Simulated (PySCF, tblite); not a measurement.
**C₂H₈B₂O₂: geometry, infrared bands and NMR shifts**

What infrared bands and NMR shifts should C₂H₈B₂O₂ (`CBOBOC`) show?

Computed with tblite 0.8.0 and PySCF 2.14.0, with density-fitted response routines of our own, on a single molecule in the gas phase. Atoms count from 0, in the outputs and in this text.

### Step 1. The molecule as given

14 atoms, charge 0, multiplicity 1; geometry from: force field or distance geometry start.

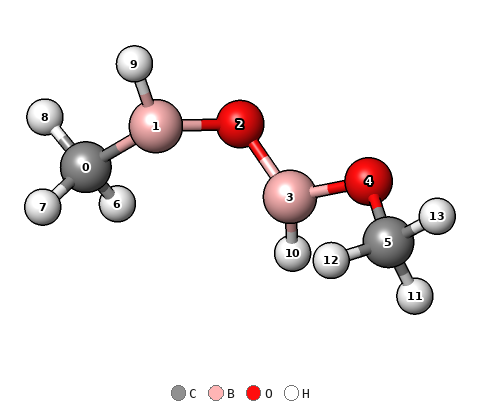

As it starts; carbon grey, boron pink, oxygen red, hydrogen white, atoms numbered.

### Step 2. Optimising the geometry with GFN2-xTB

What the job is given:

```
{"job": {"kind": "relax", "xc": "GFN2-xTB", "basis": "xTB"}, "charge": 0, "multiplicity": 1}
C     -2.658800     0.031300     0.214000
B     -1.399200     0.814400     0.776800
O     -0.507700     1.419900    -0.204000
B      0.578300     0.545700    -0.625500
O      1.946200     1.041200    -0.423100
C      2.848100     0.055000    -0.108600
H     -2.474400    -0.165100    -0.850800
H     -2.837200    -0.919300     0.769300
H     -3.582700     0.638000     0.390200
H     -1.623600     1.485600     1.746500
H      0.429200    -0.097100    -1.617700
H      3.128700    -0.472700    -1.037800
H      2.395600    -0.648900     0.639400
H      3.756800     0.551400     0.309100
```

Command:

```
$ OMP_NUM_THREADS=1 python probes_run.py task.json out
```

One launch serves the whole session: the jobs run in the order shown.

Output:

```text
step      E/eV     max force
  0    -517.06816    4.225
  1    -517.80866    2.795
  2    -518.36327    1.772
  3    -518.47325    0.828
  4    -518.52922    0.357
  5    -518.54526    0.431
  6    -518.58551    0.392
  7    -518.59939    0.413
  8    -518.62370    0.438
  9    -518.64197    0.396
 10    -518.65929    0.345
 11    -518.67429    0.373
 12    -518.70107    0.489
 13    -518.74210    0.570
 14    -518.77549    0.586
 15    -518.80612    0.469
 16    -518.82943    0.384
 17    -518.84701    0.353
 18    -518.86946    0.484
 19    -518.89617    0.500
 20    -518.92254    0.453
 21    -518.95022    0.532
 22    -518.98064    0.497
 23    -519.02188    0.619
 24    -519.05729    0.641
 25    -519.08953    0.573
 26    -519.11122    0.416
 27    -519.13724    0.368
 28    -519.15720    0.434
 29    -519.18485    0.387
 30    -519.19672    0.321
 31    -519.20243    0.235
 32    -519.20738    0.156
 33    -519.21041    0.138
 34    -519.21335    0.150
 35    -519.21633    0.146
 36    -519.21832    0.135
 37    -519.21958    0.128
 38    -519.22121    0.131
 39    -519.22343    0.146
 40    -519.22639    0.167
 41    -519.23001    0.171
 42    -519.23473    0.209
 43    -519.24154    0.282
 44    -519.25088    0.320
 45    -519.26257    0.276
 46    -519.27200    0.468
 47    -519.28709    0.332
 48    -519.29732    0.252
 49    -519.31147    0.286
 50    -519.31573    0.156
 51    -519.31814    0.104
 52    -519.31980    0.087
 53    -519.32135    0.100
 54    -519.32268    0.092
 55    -519.32338    0.078
 56    -519.32386    0.067
 57    -519.32444    0.080
 58    -519.32526    0.099
 59    -519.32624    0.126
 60    -519.32731    0.092
 61    -519.32854    0.086
 62    -519.33018    0.117
 63    -519.33159    0.091
 64    -519.33268    0.075
 65    -519.33323    0.056
 66    -519.33349    0.037
 67    -519.33364    0.028
 68    -519.33375    0.026
 69    -519.33383    0.020
 70    -519.33388    0.018
 71    -519.33392    0.015
 72    -519.33395    0.018
 73    -519.33400    0.025
 74    -519.33406    0.022
 75    -519.33414    0.023
 76    -519.33424    0.026
 77    -519.33439    0.034
 78    -519.33469    0.048
 79    -519.33534    0.075
 80    -519.33638    0.127
 81    -519.33778    0.144
 82    -519.34059    0.114
 83    -519.34152    0.130
 84    -519.34073    0.130
 85    -519.34321    0.075
 86    -519.34382    0.072
 87    -519.34515    0.091
 88    -519.34603    0.086
 89    -519.34673    0.164
 90    -519.34833    0.055
 91    -519.34936    0.062
 92    -519.34872    0.201
 93    -519.35061    0.056
 94    -519.35109    0.041
 95    -519.34917    0.214
 96    -519.35177    0.027
 97    -519.35203    0.024
 98    -519.35216    0.079
 99    -519.35240    0.021
100    -519.35247    0.021
101    -519.35263    0.018
102    -519.35267    0.015
103    -519.35269    0.010
104    -519.35270    0.010
```

The steps of the relaxation: (not every step is listed)

```csv
step,energy from step 0 (eV),largest force (eV/Å)
0,0.0000,4.2247
1,-0.7405,2.7953
2,-1.2951,1.7721
3,-1.4051,0.8280
4,-1.4611,0.3566
5,-1.4771,0.4314
6,-1.5173,0.3923
7,-1.5312,0.4128
8,-1.5555,0.4384
17,-1.7788,0.3529
26,-2.0431,0.4156
35,-2.1482,0.1464
44,-2.1827,0.3200
53,-2.2532,0.0999
62,-2.2620,0.1172
71,-2.2658,0.0147
80,-2.2682,0.1267
89,-2.2786,0.1638
98,-2.2840,0.0788
99,-2.2842,0.0210
100,-2.2843,0.0211
101,-2.2845,0.0178
102,-2.2845,0.0153
103,-2.2845,0.0105
104,-2.2845,0.0096
```

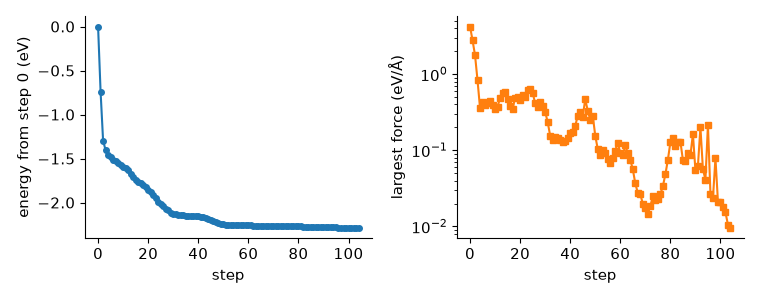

Energy and force, step by step.

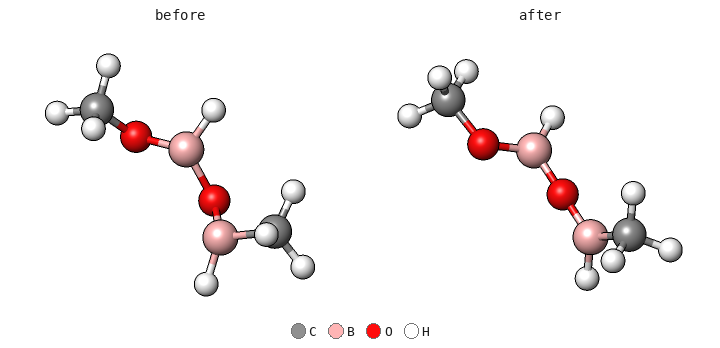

Before and after, at one scale.

Distances of close pairs at the start and the end, largest changes first:

```csv
bond,before (Å),after (Å),change (Å)
B1–O2,1.457,1.305,-0.152
O2–B3,1.456,1.314,-0.142
B3–O4,1.469,1.356,-0.112
C0–H8,1.119,1.088,-0.032
O4–C5,1.373,1.403,+0.030
C5–H12,1.122,1.093,-0.029
C0–H7,1.115,1.088,-0.027
C5–H13,1.117,1.093,-0.023
```

The next job starts from the end point, and lists it.

### Step 3. Infrared spectrum with GFN2-xTB

What the job is given:

```
{"job": {"kind": "ir", "xc": "GFN2-xTB", "basis": "xTB"}, "charge": 0, "multiplicity": 1}
C     -2.787878    -0.044738     0.354747
B     -1.678753     1.093702     0.489237
O     -0.491950     0.955105    -0.035968
B      0.700831     0.731108    -0.540929
O      1.629717     0.130719     0.244324
C      2.943640    -0.137242    -0.166584
H     -2.483460    -0.854793    -0.302483
H     -3.003546    -0.474594     1.331066
H     -3.726751     0.359036    -0.017163
H     -1.930039     2.098580     1.063432
H      0.944058     1.064619    -1.654481
H      3.131933     0.213090    -1.185405
H      3.116405    -1.215813    -0.119988
H      3.635115     0.360773     0.518028
```

Output:

```text
mode    cm-1     km/mol
  1      54.0      0.84
  2      67.2      0.81
  3      83.2      0.04
  4     107.1      2.34
  5     158.4      2.81
  6     208.1      0.61
  7     297.2      7.36
  8     373.3      3.64
  9     478.8      8.09
 10     644.7      8.43
 11     790.0     51.37
 12     791.6     59.51
 13     891.7    118.52
 14     957.7     76.15
 15     973.8     54.72
 16     996.5      6.56
 17    1093.7     60.06
 18    1134.9    130.88
 19    1136.7     17.99
 20    1188.8    114.33
 21    1268.7    345.69
 22    1377.7     27.45
 23    1413.0      1.88
 24    1473.9      2.54
 25    1479.3      6.72
 26    1492.5     34.07
 27    1494.0     26.28
 28    1565.8    843.12
 29    2464.5    204.18
 30    2498.0    207.55
 31    2943.6     44.25
 32    2949.1     31.68
 33    2964.2     41.47
 34    3021.0     32.37
 35    3035.0     27.92
 36    3045.2     36.71
```

Which atoms move in the most intense modes:

```csv
cm⁻¹,km/mol,atoms
892,118.5,"B1 27 %, H9 19 %, H7 19 %, H8 17 %"
958,76.2,"B3 36 %, O4 20 %, C5 15 %"
1135,130.9,"H11 26 %, H13 19 %, C5 19 %, O4 12 %"
1189,114.3,"O4 22 %, B1 16 %, H9 13 %, C5 12 %"
1269,345.7,"B3 42 %, O4 23 %, B1 16 %"
1566,843.1,"O2 54 %, B1 25 %, B3 17 %"
2464,204.2,H10 93 %
2498,207.6,H9 92 %
```

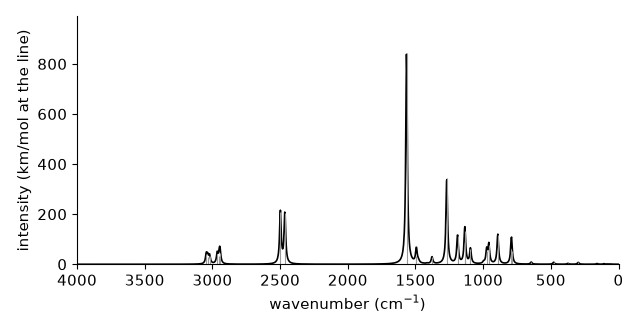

The infrared spectrum from these modes, unscaled. Lines are broadened to a width of 14 cm⁻¹ (Lorentzian).

### Step 4. Nuclear shieldings: PBE0/pcSseg-1

Settings changed since step 3:

```diff
@@ -1,2 +1,2 @@
-{"job": {"kind": "ir", "xc": "GFN2-xTB", "basis": "xTB"}, "charge": 0, "multiplicity": 1}
+{"job": {"kind": "nmr", "xc": "PBE0", "basis": "pcSseg-1"}, "charge": 0, "multiplicity": 1}
 C     -2.787878    -0.044738     0.354747
```

Method: GIAO PBE0/pcSseg-1 NMR shielding, non-relativistic, gas phase.

Output:

```text
coarse grid: 11480 points
cycle   1  E = -280.7605579178  dE =  6.804e-01  |g| = 8.063e-01  |ddm| = 3.019e+00
cycle   2  E = -280.6241981435  dE =  1.364e-01  |g| = 1.188e+00  |ddm| = 1.376e+00
cycle   3  E = -280.8799443021  dE = -2.557e-01  |g| = 9.096e-02  |ddm| = 9.009e-01
cycle   4  E = -280.8814196228  dE = -1.475e-03  |g| = 3.692e-02  |ddm| = 7.831e-02
cycle   5  E = -280.8817450828  dE = -3.255e-04  |g| = 5.758e-03  |ddm| = 2.762e-02
cycle   6  E = -280.8817494577  dE = -4.375e-06  |g| = 3.695e-03  |ddm| = 5.623e-03
cycle   7  E = -280.8817518231  dE = -2.365e-06  |g| = 4.128e-04  |ddm| = 2.152e-03
final grid: 110224 points
cycle   8  E = -280.9364018788  dE = -3.963e-05  |g| = 1.217e-02  |ddm| = 2.125e-02
cycle   9  E = -280.9363764182  dE =  2.546e-05  |g| = 1.728e-02  |ddm| = 1.556e-02
cycle  10  E = -280.9364297058  dE = -5.329e-05  |g| = 1.216e-03  |ddm| = 9.681e-03
cycle  11  E = -280.9364300511  dE = -3.454e-07  |g| = 1.874e-04  |ddm| = 1.160e-03
cycle  12  E = -280.9364300579  dE = -6.787e-09  |g| = 6.081e-05  |ddm| = 1.695e-04
cycle  13  E = -280.9364300588  dE = -8.667e-10  |g| = 1.931e-05  |ddm| = 5.947e-05
converged SCF energy = -280.9364300588

GIAO shielding tensors (ppm)
atom      isotropic    diamagn.    paramagn.     s11        s22        s33       span
  0 C      175.601     254.543     -78.942    157.617    173.983    195.204     37.586
  1 B       56.359     193.530    -137.171      0.511     62.898    105.668    105.157
  2 O       71.364     391.928    -320.564     -6.972     59.853    161.210    168.182
  3 B       79.386     200.275    -120.889     62.471     84.179     91.509     29.038
  4 O      208.675     399.617    -190.942     21.642    276.990    327.394    305.752
  5 C      129.852     240.645    -110.792    102.252    104.253    183.052     80.800
  6 H       31.527      33.732      -2.205     27.881     30.433     36.266      8.385
  7 H       31.134      30.615       0.519     27.934     28.859     36.608      8.674
  8 H       31.036      28.875       2.160     27.924     28.598     36.585      8.660
  9 H       26.163      29.809      -3.646     24.671     25.148     28.669      3.998
 10 H       27.204      31.825      -4.621     25.115     27.137     29.361      4.246
 11 H       27.619      27.713      -0.094     24.700     26.077     32.082      7.382
 12 H       27.631      28.047      -0.416     23.657     25.781     33.455      9.797
 13 H       27.624      26.824       0.800     23.668     25.698     33.508      9.840
```

Run time: 32 s. Hardware: 1 thread of Arm Neoverse N1, shared host; peak memory 0.68 GiB.

The references, computed at this level on geometries of the same kind, shield at (ppm): 1H TMS 31.72, 13C TMS 186.9, 17O H2O 336.1, 11B BF3·OEt2 100.1. Their shielding less the atom's gives the shift. The references are single molecules in the gas phase, so shifts against H2O, NH3, PH3, H3PO4 or CFCl3 are not on the usual liquid scales and can be off by tens of ppm. Atoms listed in one row are averaged.

```csv
atoms,environment,σ (ppm),δ (ppm),δ scaled to CDCl3
C5,methyl carbon bonded to O,129.9,57.1,53.8
C0,methyl carbon bonded to B,175.6,11.3,9.1
H9,"hydrogen on a boron bonded to C, O",26.16,5.55,–
H10,hydrogen on a boron bonded to 2 O,27.20,4.51,–
"H11, H12, H13",hydrogen on a methyl carbon bonded to O,27.62,4.09,3.96
"H6, H7, H8",hydrogen on a methyl carbon bonded to B,31.23,0.48,0.56
B1,"boron bonded to C, O, H",56.4,43.7,–
B3,"boron bonded to 2 O, H",79.4,20.7,–
O2,oxygen bonded to 2 B,71.4,264.7,–
O4,"oxygen bonded to C, B",208.7,127.4,–
```

The scaled column applies a straight-line fit of computed shieldings to shifts measured in CDCl3 (root-mean-square error 0.16 ppm for H, 1.9 ppm for C).

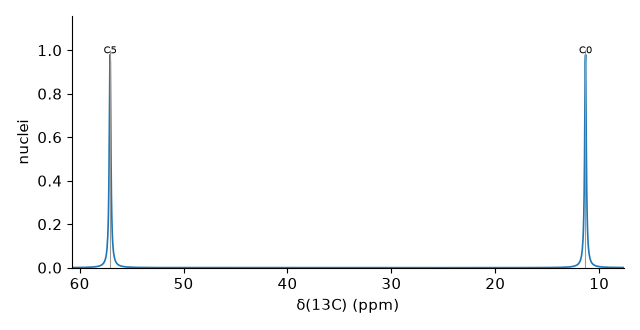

13C lines at the computed shifts, without couplings. Lines are broadened to a width of 0.18 ppm (Lorentzian).

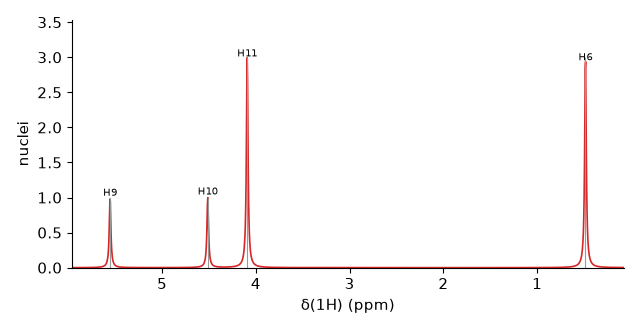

1H lines at the computed shifts, without couplings. Lines are broadened to a width of 0.02 ppm (Lorentzian).

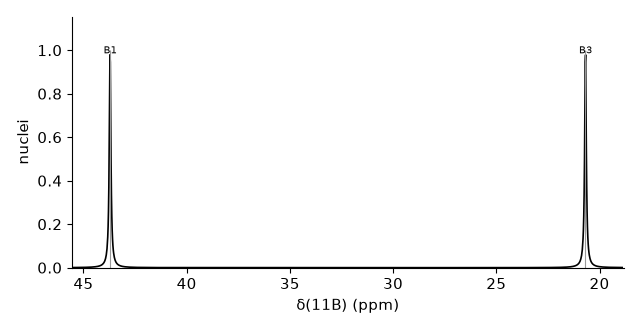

11B lines at the computed shifts, without couplings. Lines are broadened to a width of 0.09 ppm (Lorentzian).

The run also stored atomic charges by several schemes (e):

```csv
atoms,Mulliken,IAO,Hirshfeld,ESP fit
C0,-0.53,-0.60,-0.20,-0.65
B1,0.38,0.31,0.22,0.70
O2,-0.34,-0.34,-0.17,-0.58
B3,0.45,0.38,0.23,0.69
O4,-0.49,-0.39,-0.18,-0.38
C5,-0.02,-0.19,-0.03,-0.15
```

ESP fit charges:

C0 -0.65; B1 0.70; O2 -0.58; B3 0.69; O4 -0.38; C5 -0.15; H6 0.15; H7 0.14; H8 0.14; H9 -0.20; H10 -0.16; H11 0.08; H12 0.11; H13 0.11

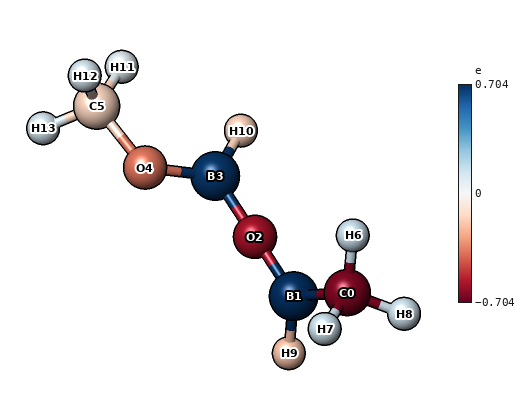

ESP fit charges, as colours on the atoms.

Mayer bond orders: C0–B1 1.01, B1–O2 1.20, O2–B3 1.12, B3–O4 1.20, O4–C5 0.90.

The fields below are evaluated on a grid from the run's orbitals.

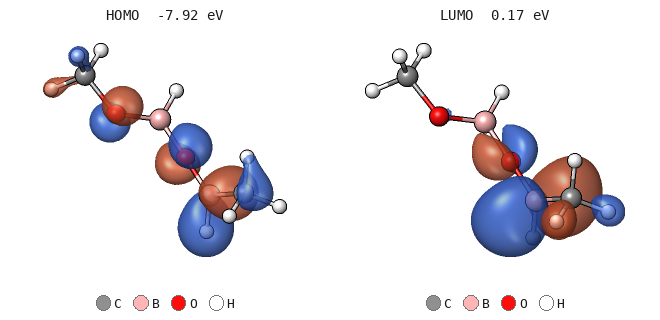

PBE0/pcSseg-1 orbitals near the gap, drawn at the value that encloses 70 % of each; the two colours are the two signs.

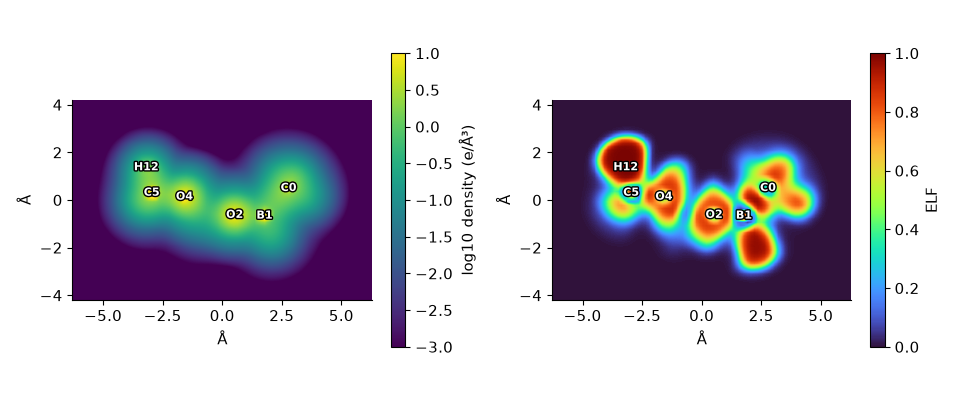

Density (left) and ELF (right) in a plane through or near 6 of the atoms.

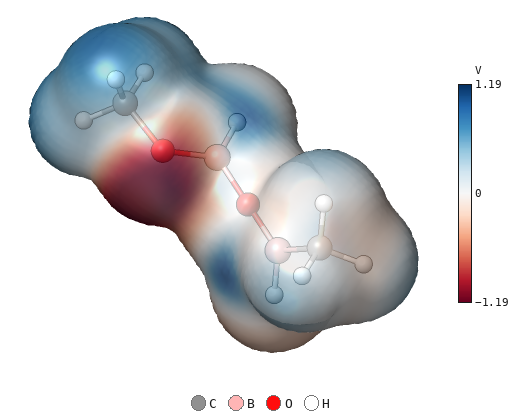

The potential that a unit positive charge feels on the 0.002 e/bohr³ surface, from -1.19 V near O4 to 0.89 V near B1.

### Step 5. Summary of results

```
                                                              quantity                       value
                             strongest single infrared mode (GFN2-xTB)       1566 cm⁻¹, 843 km/mol
                                          zero-point energy (GFN2-xTB)               67.1 kcal/mol
                                13C shifts against TMS (PBE0/pcSseg-1)              57.1, 11.3 ppm
1H shifts against TMS (PBE0/pcSseg-1, means over atoms taken as alike)  5.55, 4.51, 4.09, 0.48 ppm
                           11B shifts against BF3·OEt2 (PBE0/pcSseg-1)              43.7, 20.7 ppm
                                17O shifts against H2O (PBE0/pcSseg-1)            264.7, 127.4 ppm
                                 surface potential, least and greatest          -1.19 V and 0.89 V
```

In words: Relaxing lowered the energy by 2.285 eV in 104 steps; the close pair that moved most is B1–O2, from 1.457 to 1.305 Å. No mode is imaginary among the 36: a minimum at this level. The strongest single mode, at 1566 cm⁻¹, moves mainly O2. Unscaled tight-binding wavenumbers are off by several per cent, some by more. Its intensities can rank the bands wrongly. C5 (methyl carbon bonded to O) lies farthest downfield among carbon, at 57.1 ppm; deshielded by the electronegative neighbour. At PBE0/pcSseg-1: The widest tensor belongs to O4: span 306 ppm, with a paramagnetic part of -191 ppm.
